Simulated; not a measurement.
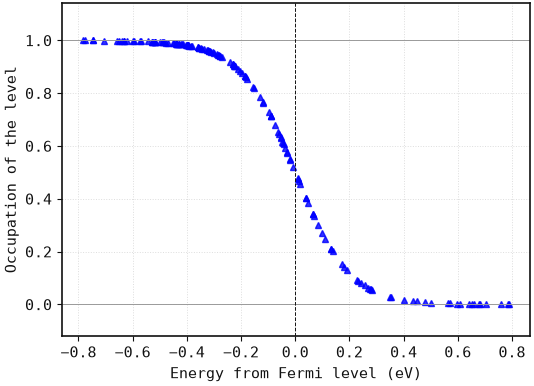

Occupations of the one-electron levels of the k mesh against their energy, from a run on SmB₂Rh₃ (slab), 6 atoms in the cell, with the program.

> Name the smearing function and its width.

Fermi-Dirac smearing with a width of 0.1 eV. The occupations stay between 0 and 1 and have long exponential tails; the slope at the Fermi level is 1/(4 × width).

The run behind this (6 atoms in its input) took 4.1 min on one thread of AMD EPYC 9R45 (Zen 5). The host was shared, and the program was a development build.
